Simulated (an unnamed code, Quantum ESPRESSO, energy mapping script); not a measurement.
## Spin model of CrTe in the rock-salt structure from collinear orders

How strongly do the moments of CrTe in the rock-salt structure couple under LDA+U (3.15 eV), QE, GBRV? The plan is to run several orders and fit a Heisenberg model.

Program: Quantum ESPRESSO 7.5. Level of theory: LDA with U = 3.15 eV on Cr d, ortho-atomic projectors; plane waves, U on orthogonalised atomic orbitals unless named otherwise, collinear spin, no spin–orbit coupling. Results are calculated unless marked as measured.

### 1. Set-up

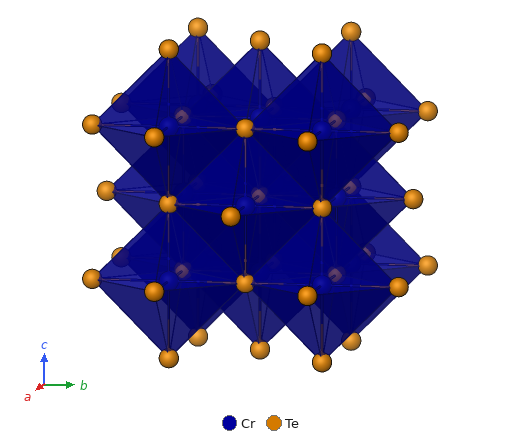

The cell as given, slightly off an axis (chromium blue, tellurium orange). This picture shows the conventional cell, with its axes. Some periodic images of atoms are drawn too.

This cell was built for the study (rocksalt prototype, lattice guessed from radii), not taken from an experiment; the compound need not form in this structure.

The cell was relaxed beforehand in the unnamed code under PBEsol with U = 3.68 eV on Cr d, ortho-atomic projectors, from parallel moments.

A Hubbard U penalises fractional filling of the shell. It raises the cost of virtual hops to the neighbours, so couplings that rest on such hops usually weaken. These runs use Quantum ESPRESSO.

### 2. Order 1: parallel, cell A of 4 atoms

Each cell gets its own parallel run on the same mesh, so that most of the mesh error cancels in the differences.

The potential files are GBRV's for LDA; pw.x takes the functional from them.

File pw.in:

```
&control
  calculation = 'scf'
  prefix = 'pw'
  outdir = './tmp/'
  pseudo_dir = './pseudo/'
  verbosity = 'low'
/
&system
  ibrav = 0
  nat = 4
  ntyp = 2
  ecutwfc = 45
  ecutrho = 360
  nbnd = 35
  occupations = 'smearing'
  smearing = 'fd'
  degauss = 0.00367493
  nspin = 2
  starting_magnetization(1) = 0.2143
/
&electrons
  conv_thr = 1.0e-08
  electron_maxstep = 120
  mixing_beta = 0.3
  mixing_mode = 'plain'
/
ATOMIC_SPECIES
  Cr 51.9961 Cr.upf
  Te 127.6000 Te.upf
CELL_PARAMETERS angstrom
  0.00000000 -2.87601609 -2.87601609
  -2.87601609 0.00000000 -2.87601609
  2.87601609 2.87601609 -5.75203218
ATOMIC_POSITIONS crystal
  Cr 0.50000000 0.50000000 0.50000000
  Cr 0.00000000 0.00000000 0.00000000
  Te 0.75000000 0.75000000 0.75000000
  Te 0.25000000 0.25000000 0.25000000
K_POINTS automatic
  10 10 10 0 0 0
HUBBARD {ortho-atomic}
U Cr-3d 3.15
```

Started as:

```bash
> OMP_NUM_THREADS=1 mpirun -n 8 pw.x -nk 8 -in pw.in > pw.out
```

Log:

```text
Program PWSCF v.7.5 starts
[...]
unit-cell volume          =     642.1412 (a.u.)^3
     number of atoms/cell      =            4
[...]
number of electrons       =        40.00
     number of Kohn-Sham states=           35
     kinetic-energy cutoff     =      45.0000  Ry
     charge density cutoff     =     360.0000  Ry
     scf convergence threshold =      1.0E-08
[...]
Exchange-correlation= SLA  PZ   NOGX NOGC
[...]
Hubbard projectors: ortho-atomic
     Hubbard parameters of DFT+U (Dudarev formulation) in eV:
[...]
atomic species   magnetization
[...]
12 Sym. Ops., with inversion, found
[...]
number of k points=   116  Fermi-Dirac smearing, width (Ry)=  0.0037
[...]
Number of occupied Hubbard levels =    6.8000
     Atomic wfc used for Hubbard projectors are orthogonalized
[...]
iteration #  1     ecut=    45.00 Ry     beta= 0.30
[...]
Number of occupied Hubbard levels =    7.6629
[...]
total energy              =    -403.25405660 Ry
     estimated scf accuracy    <       1.76824206 Ry
     total magnetization       =     7.57 Bohr mag/cell
     absolute magnetization    =     7.64 Bohr mag/cell
     iteration #  2     ecut=    45.00 Ry     beta= 0.30
[...]
total energy              =    -403.70748226 Ry
     estimated scf accuracy    <       0.39637395 Ry
     total magnetization       =     8.05 Bohr mag/cell
     absolute magnetization    =     8.82 Bohr mag/cell
     iteration #  3     ecut=    45.00 Ry     beta= 0.30
[...]
total energy              =    -403.77172698 Ry
     estimated scf accuracy    <       0.04520312 Ry
     total magnetization       =     8.00 Bohr mag/cell
     absolute magnetization    =     8.62 Bohr mag/cell
     iteration #  4     ecut=    45.00 Ry     beta= 0.30
[...]
total energy              =    -403.78263994 Ry
     estimated scf accuracy    <       0.01041778 Ry
     total magnetization       =     8.00 Bohr mag/cell
     absolute magnetization    =     8.80 Bohr mag/cell
     iteration #  5     ecut=    45.00 Ry     beta= 0.30
[...]
total energy              =    -403.78395776 Ry
     estimated scf accuracy    <       0.00089532 Ry
     total magnetization       =     8.00 Bohr mag/cell
     absolute magnetization    =     8.93 Bohr mag/cell
     iteration #  6     ecut=    45.00 Ry     beta= 0.30
[...]
total energy              =    -403.78409417 Ry
     estimated scf accuracy    <       0.00134044 Ry
     total magnetization       =     8.00 Bohr mag/cell
     absolute magnetization    =     8.97 Bohr mag/cell
     iteration #  7     ecut=    45.00 Ry     beta= 0.30
[...]
total energy              =    -403.78425331 Ry
     estimated scf accuracy    <       0.00007294 Ry
     total magnetization       =     8.00 Bohr mag/cell
     absolute magnetization    =     8.99 Bohr mag/cell
     iteration #  8     ecut=    45.00 Ry     beta= 0.30
[...]
total energy              =    -403.78426581 Ry
     estimated scf accuracy    <       0.00002044 Ry
     total magnetization       =     8.00 Bohr mag/cell
     absolute magnetization    =     9.01 Bohr mag/cell
     iteration #  9     ecut=    45.00 Ry     beta= 0.30
[...]
total energy              =    -403.78426954 Ry
     estimated scf accuracy    <       0.00000017 Ry
     total magnetization       =     8.00 Bohr mag/cell
     absolute magnetization    =     9.01 Bohr mag/cell
     iteration # 10     ecut=    45.00 Ry     beta= 0.30
[...]
total energy              =    -403.78426979 Ry
     estimated scf accuracy    <       0.00000007 Ry
     total magnetization       =     8.00 Bohr mag/cell
     absolute magnetization    =     9.01 Bohr mag/cell
     iteration # 11     ecut=    45.00 Ry     beta= 0.30
[...]
total energy              =    -403.78426981 Ry
     estimated scf accuracy    <       0.00000002 Ry
     total magnetization       =     8.00 Bohr mag/cell
     absolute magnetization    =     9.01 Bohr mag/cell
     iteration # 12     ecut=    45.00 Ry     beta= 0.30
[...]
Magnetic moment per site  (integrated on atomic sphere of radius R)
     atom   1 (R=0.292)  charge= 12.6748  magn=  3.9308
     atom   2 (R=0.292)  charge= 12.6746  magn=  3.9307
     atom   3 (R=0.292)  charge=  3.6796  magn= -0.2086
     atom   4 (R=0.292)  charge=  3.6796  magn= -0.2086
     End of self-consistent calculation
     =================== HUBBARD OCCUPATIONS ===================
     ------------------------ ATOM    1 ------------------------
     Tr[ns(  1)] (up, down, total) =   4.41567  0.20818  4.62384
     Atomic magnetic moment for atom   1 =   4.20749
     SPIN  1
     eigenvalues:
       0.758  0.758  0.967  0.967  0.967
     eigenvectors (columns):
      -0.343 -0.939  0.000 -0.001 -0.000
       0.000  0.000  0.577 -0.206 -0.790
      -0.000  0.000  0.577 -0.582  0.573
      -0.939  0.343 -0.000  0.000 -0.001
      -0.000 -0.000  0.577  0.787  0.217
     occupation matrix ns (before diag.):
       0.758  0.000  0.000 -0.000 -0.000
       0.000  0.967 -0.000  0.000 -0.000
       0.000 -0.000  0.967 -0.000 -0.000
      -0.000  0.000 -0.000  0.758 -0.000
[...]
SPIN  2
     eigenvalues:
[...]
eigenvectors (columns):
[...]
occupation matrix ns (before diag.):
[...]
------------------------ ATOM    2 ------------------------
     Tr[ns(  2)] (up, down, total) =   4.41567  0.20818  4.62385
     Atomic magnetic moment for atom   2 =   4.20750
     SPIN  1
     eigenvalues:
[...]
eigenvectors (columns):
[...]
occupation matrix ns (before diag.):
[...]
SPIN  2
     eigenvalues:
[...]
eigenvectors (columns):
[...]
occupation matrix ns (before diag.):
       0.079 -0.000 -0.000  0.000  0.000
      -0.000  0.017 -0.000 -0.000 -0.000
      -0.000 -0.000  0.017  0.000 -0.000
       0.000 -0.000  0.000  0.079 -0.000
       0.000 -0.000 -0.000 -0.000  0.017
     Number of occupied Hubbard levels =    9.2477
     Number of k-points >= 100: set verbosity='high' to print the bands.
     the Fermi energy is     8.6886 ev
!    total energy              =    -403.78426981 Ry
     estimated scf accuracy    <          7.2E-10 Ry
     smearing contrib. (-TS)   =      -0.00093372 Ry
     internal energy E=F+TS    =    -403.78333609 Ry
     The total energy is F=E-TS. E is the sum of the following terms:
     one-electron contribution =    -228.72683658 Ry
     hartree contribution      =     127.86008871 Ry
     xc contribution           =     -73.66887019 Ry
     ewald contribution        =    -229.40018865 Ry
     Hubbard energy            =       0.15247062 Ry
     total magnetization       =     8.00 Bohr mag/cell
     absolute magnetization    =     9.01 Bohr mag/cell
     convergence has been achieved in  12 iterations
=------------------------------------------------------------------------------=
   JOB DONE.
=------------------------------------------------------------------------------=
```

It took 61 s on 8 MPI ranks of Arm Neoverse V2, shared host; peak memory 1.4 GiB; 8.1 min of CPU time.

Spin moment in the sphere by atom:

```csv
atom,spin moment in the sphere (μB)
Cr1,3.93
Cr2,3.93
Te3,-0.21
Te4,-0.21
```

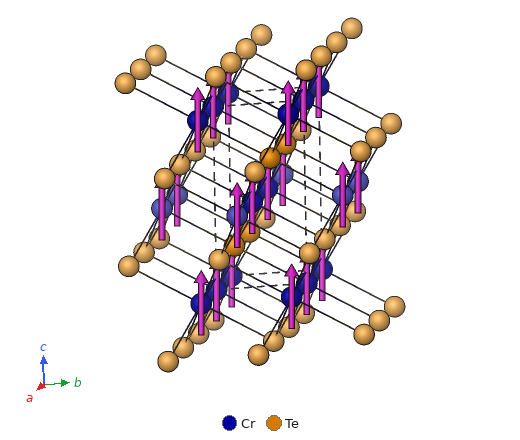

Spin moment in the sphere as arrows, the longest 3.93 μB. Up and down stand for the sign. Arrows give size and sign along the axis of quantisation, drawn up and down the page. 2×1×1 cells are drawn. Some periodic images of atoms are drawn too.

The run ends ferromagnetic.

### 3. Order 2: compensated +−, cell A of 4 atoms

This order reverses 6 of the 12 neighbours at 4.07 Å, 6 of the 6 neighbours at 5.75 Å and 12 of the 24 neighbours at 7.04 Å, counted for an average magnetic atom.

pw.in: that of step 2 with these lines changed.

```diff
@@ -10,6 +10,6 @@
   nat = 4
-  ntyp = 2
+  ntyp = 3
   ecutwfc = 45
   ecutrho = 360
-  nbnd = 35
+  nbnd = 31
   occupations = 'smearing'
@@ -19,2 +19,3 @@
   starting_magnetization(1) = 0.2143
+  starting_magnetization(2) = -0.2143
 /
@@ -27,3 +28,4 @@
 ATOMIC_SPECIES
-  Cr 51.9961 Cr.upf
+  Cr1 51.9961 Cr.upf
+  Cr2 51.9961 Cr.upf
   Te 127.6000 Te.upf
@@ -34,4 +36,4 @@
 ATOMIC_POSITIONS crystal
-  Cr 0.50000000 0.50000000 0.50000000
-  Cr 0.00000000 0.00000000 0.00000000
+  Cr1 0.50000000 0.50000000 0.50000000
+  Cr2 0.00000000 0.00000000 0.00000000
   Te 0.75000000 0.75000000 0.75000000
@@ -41,2 +43,3 @@
 HUBBARD {ortho-atomic}
-U Cr-3d 3.15
+U Cr1-3d 3.15
+U Cr2-3d 3.15
```

Log:

```text
[banner, memory and clock lines left out]
Program PWSCF v.7.5 starts
[...]
unit-cell volume          =     642.1412 (a.u.)^3
     number of atoms/cell      =            4
[...]
number of electrons       =        40.00
     number of Kohn-Sham states=           31
     kinetic-energy cutoff     =      45.0000  Ry
     charge density cutoff     =     360.0000  Ry
     scf convergence threshold =      1.0E-08
[...]
Exchange-correlation= SLA  PZ   NOGX NOGC
[...]
Hubbard projectors: ortho-atomic
     Hubbard parameters of DFT+U (Dudarev formulation) in eV:
[...]
atomic species   magnetization
[...]
12 Sym. Ops., with inversion, found
[...]
number of k points=   116  Fermi-Dirac smearing, width (Ry)=  0.0037
[...]
Number of occupied Hubbard levels =    6.8000
     Atomic wfc used for Hubbard projectors are orthogonalized
[...]
iteration #  1     ecut=    45.00 Ry     beta= 0.30
[...]
Number of occupied Hubbard levels =    7.5146
[...]
total energy              =    -403.15240284 Ry
     estimated scf accuracy    <       1.94189265 Ry
     total magnetization       =    -0.00 Bohr mag/cell
     absolute magnetization    =     6.91 Bohr mag/cell
     iteration #  2     ecut=    45.00 Ry     beta= 0.30
[...]
total energy              =    -403.64938130 Ry
     estimated scf accuracy    <       0.48288044 Ry
     total magnetization       =     0.00 Bohr mag/cell
     absolute magnetization    =     8.45 Bohr mag/cell
     iteration #  3     ecut=    45.00 Ry     beta= 0.30
[...]
total energy              =    -403.72113769 Ry
     estimated scf accuracy    <       0.05057128 Ry
     total magnetization       =    -0.00 Bohr mag/cell
     absolute magnetization    =     8.28 Bohr mag/cell
[...]
total energy              =    -403.73733884 Ry
[...]
iteration # 11     ecut=    45.00 Ry     beta= 0.30
[...]
total energy              =    -403.73733892 Ry
     estimated scf accuracy    <       0.00000002 Ry
     total magnetization       =    -0.00 Bohr mag/cell
     absolute magnetization    =     8.72 Bohr mag/cell
     iteration # 12     ecut=    45.00 Ry     beta= 0.30
[...]
Magnetic moment per site  (integrated on atomic sphere of radius R)
     atom   1 (R=0.292)  charge= 12.6665  magn=  3.9209
     atom   2 (R=0.292)  charge= 12.6663  magn= -3.9208
     atom   3 (R=0.292)  charge=  3.6777  magn= -0.0000
     atom   4 (R=0.292)  charge=  3.6777  magn= -0.0000
     End of self-consistent calculation
     =================== HUBBARD OCCUPATIONS ===================
     ------------------------ ATOM    1 ------------------------
     Tr[ns(  1)] (up, down, total) =   4.40853  0.19774  4.60628
     Atomic magnetic moment for atom   1 =   4.21079
     SPIN  1
     eigenvalues:
       0.752  0.752  0.968  0.969  0.969
     eigenvectors (columns):
      -0.004 -1.000  0.000 -0.003 -0.001
       0.002  0.001  0.577 -0.192 -0.794
[...]
occupation matrix ns (before diag.):
[...]
SPIN  2
     eigenvalues:
[...]
eigenvectors (columns):
[...]
occupation matrix ns (before diag.):
[...]
------------------------ ATOM    2 ------------------------
     Tr[ns(  2)] (up, down, total) =   0.19774  4.40851  4.60625
     Atomic magnetic moment for atom   2 =  -4.21078
     SPIN  1
     eigenvalues:
[...]
eigenvectors (columns):
[...]
occupation matrix ns (before diag.):
[...]
SPIN  2
     eigenvalues:
[...]
eigenvectors (columns):
[...]
occupation matrix ns (before diag.):
[...]
-0.000  0.000 -0.000  0.752 -0.000
      -0.000 -0.000 -0.000 -0.000  0.968
     Number of occupied Hubbard levels =    9.2125
     Number of k-points >= 100: set verbosity='high' to print the bands.
     the Fermi energy is     8.8820 ev
!    total energy              =    -403.73733893 Ry
     estimated scf accuracy    <          5.9E-09 Ry
     smearing contrib. (-TS)   =      -0.00287746 Ry
     internal energy E=F+TS    =    -403.73446146 Ry
     The total energy is F=E-TS. E is the sum of the following terms:
     one-electron contribution =    -228.63576151 Ry
     hartree contribution      =     127.81533664 Ry
     xc contribution           =     -73.66472564 Ry
     ewald contribution        =    -229.40018865 Ry
     Hubbard energy            =       0.15087769 Ry
     total magnetization       =     0.00 Bohr mag/cell
     absolute magnetization    =     8.72 Bohr mag/cell
     convergence has been achieved in  12 iterations
```

Wall time 57 s (8 MPI ranks); peak memory 1.4 GiB.

Spin moment in the sphere by atom:

```csv
atom,spin moment in the sphere (μB)
Cr1,3.92
Cr2,-3.92
Te3,0.00
Te4,0.00
```

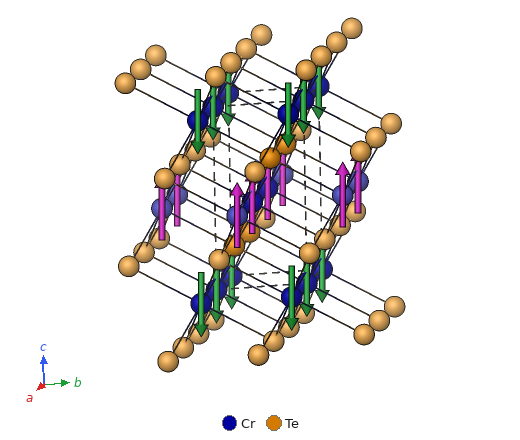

Spin moment in the sphere as arrows, the longest 3.92 μB. Up and down stand for the sign. Arrows give size and sign along the axis of quantisation, drawn up and down the page. The two directions have two colours. 2×1×1 cells are drawn. Some periodic images of atoms are drawn too.

The run ends antiferromagnetic, 325.88 meV a magnetic atom above the parallel order of its cell (energies taken at zero occupation width, not the printed F).

### 4. Parallel start in cell B (4 atoms)

The parallel order again, as the reference for this cell.

This run holds the same structure in another cell (c 7.045 → 5.752 Å, α 73.2 → 90.0°, β 73.2 → 90.0°, γ 60.0 → 90.0°).

File pw.in:

```
&control
  calculation = 'scf'
  prefix = 'pw'
  outdir = './tmp/'
  pseudo_dir = './pseudo/'
  verbosity = 'low'
/
&system
  ibrav = 0
  nat = 4
  ntyp = 2
  ecutwfc = 45
  ecutrho = 360
  nbnd = 35
  occupations = 'smearing'
  smearing = 'fd'
  degauss = 0.00367493
  nspin = 2
  starting_magnetization(1) = 0.2143
/
&electrons
  conv_thr = 1.0e-08
  electron_maxstep = 120
  mixing_beta = 0.3
  mixing_mode = 'plain'
/
ATOMIC_SPECIES
  Cr 51.9961 Cr.upf
  Te 127.6000 Te.upf
CELL_PARAMETERS angstrom
  0.00000000 -2.87601609 -2.87601609
  0.00000000 2.87601609 -2.87601609
  5.75203218 0.00000000 0.00000000
ATOMIC_POSITIONS crystal
  Cr 0.50000000 0.50000000 0.50000000
  Cr 0.00000000 0.00000000 0.00000000
  Te 0.50000000 0.50000000 0.00000000
  Te 0.00000000 0.00000000 0.50000000
K_POINTS automatic
  8 8 6 0 0 0
HUBBARD {ortho-atomic}
U Cr-3d 3.15
```

Log:

```text
[banner, memory and clock lines left out]
Program PWSCF v.7.5 starts
[...]
unit-cell volume          =     642.1412 (a.u.)^3
     number of atoms/cell      =            4
[...]
number of electrons       =        40.00
     number of Kohn-Sham states=           35
     kinetic-energy cutoff     =      45.0000  Ry
     charge density cutoff     =     360.0000  Ry
[...]
The total energy is F=E-TS. E is the sum of the following terms:
     one-electron contribution =    -228.72970675 Ry
     hartree contribution      =     127.86248130 Ry
     xc contribution           =     -73.66847589 Ry
     ewald contribution        =    -229.40018865 Ry
     Hubbard energy            =       0.15239869 Ry
     total magnetization       =     8.00 Bohr mag/cell
     absolute magnetization    =     9.02 Bohr mag/cell
     convergence has been achieved in  13 iterations
[key lines of the parts left out:]
!    total energy              =    -403.78442363 Ry
the Fermi energy is     8.6913 ev
```

Run time: 31 s. Hardware: 8 MPI ranks; peak memory 1.2 GiB.

The run ends ferromagnetic. For each magnetic atom its energy differs from the parallel run of the first cell by -1.05 meV, an error that one common reference would have brought in.

### 5. Order 4: compensated +−, cell B of 4 atoms

This order reverses 8 of the 12 neighbours at 4.07 Å, 0 of the 6 neighbours at 5.75 Å and 16 of the 24 neighbours at 7.04 Å, counted for an average magnetic atom.

pw.in: that of step 4 with these lines changed.

```diff
@@ -10,6 +10,6 @@
   nat = 4
-  ntyp = 2
+  ntyp = 3
   ecutwfc = 45
   ecutrho = 360
-  nbnd = 35
+  nbnd = 31
   occupations = 'smearing'
@@ -19,2 +19,3 @@
   starting_magnetization(1) = 0.2143
+  starting_magnetization(2) = -0.2143
 /
@@ -27,3 +28,4 @@
 ATOMIC_SPECIES
-  Cr 51.9961 Cr.upf
+  Cr1 51.9961 Cr.upf
+  Cr2 51.9961 Cr.upf
   Te 127.6000 Te.upf
@@ -34,4 +36,4 @@
 ATOMIC_POSITIONS crystal
-  Cr 0.50000000 0.50000000 0.50000000
-  Cr 0.00000000 0.00000000 0.00000000
+  Cr1 0.50000000 0.50000000 0.50000000
+  Cr2 0.00000000 0.00000000 0.00000000
   Te 0.50000000 0.50000000 0.00000000
@@ -41,2 +43,3 @@
 HUBBARD {ortho-atomic}
-U Cr-3d 3.15
+U Cr1-3d 3.15
+U Cr2-3d 3.15
```

Log:

```text
[banner, memory and clock lines left out]
Program PWSCF v.7.5 starts
[...]
unit-cell volume          =     642.1412 (a.u.)^3
     number of atoms/cell      =            4
[...]
number of electrons       =        40.00
     number of Kohn-Sham states=           31
     kinetic-energy cutoff     =      45.0000  Ry
     charge density cutoff     =     360.0000  Ry
[...]
The total energy is F=E-TS. E is the sum of the following terms:
     one-electron contribution =    -228.70095938 Ry
     hartree contribution      =     127.83459614 Ry
     xc contribution           =     -73.66333676 Ry
     ewald contribution        =    -229.40018865 Ry
     Hubbard energy            =       0.15255937 Ry
     total magnetization       =     0.00 Bohr mag/cell
     absolute magnetization    =     8.74 Bohr mag/cell
     convergence has been achieved in  13 iterations
[key lines of the parts left out:]
!    total energy              =    -403.77831289 Ry
the Fermi energy is     8.6450 ev
```

The job ended after 29 s (8 MPI ranks; peak memory 1.2 GiB).

The run ends antiferromagnetic, 41.74 meV a magnetic atom above the parallel order of its cell (energies taken at zero occupation width, not the printed F).

[end of part 1 of 2]

[Logs and program files are shortened in this print: banners, set-up blocks, solver, clock and traceback lines can be left out without a mark of their own.]

[Logs are printed without paths, hosts, clocks, repeated set-up lines and the standing remarks that a program may print on its own settings, such as how far it seeks lower states.]

[Hosts, paths, dates, database ids (printed as entryN), source tags and the programs' standing remarks are cut or masked in the printed files.]

[Where a cell is said to come from a database of computed structures, the database is the Materials Project.]
